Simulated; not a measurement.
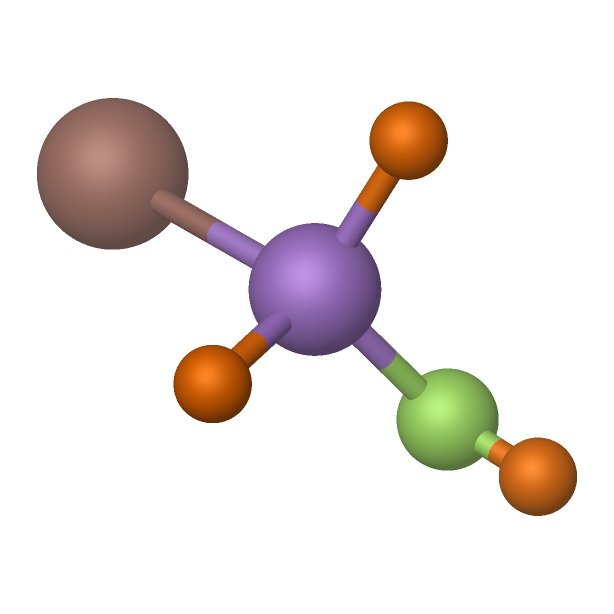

Simulated data, not a measurement (program: the program).

Ball-and-stick drawing of a structure. Colours: oxygen green, silicon purple, iodine brown, hydrogen orange.

Which formula does it have?

Answer. H₃IOSi, 6 atoms: 3 hydrogen, 1 iodine, 1 oxygen and 1 silicon.

Count the bonded pairs by element.

Answer. 2 Si–H, 1 O–Si, 1 I–Si, 1 O–H.

How many sets of symmetry-equivalent atoms are there?

Answer. 5: 1 O, 1 Si, 1 I, 1 H, 2 H.

Name functional groups in it.

Answer. Among them: Si–H bond, Si–O bond.

Write the SMILES.

Answer. O[SiH2]I

The PBE0-D4/def2-TZVP relaxation behind this (6 atoms in its input) took 20 s of wall time on 2 threads of Arm Neoverse V2. The host was shared, so the time is rough. The program was a development build.
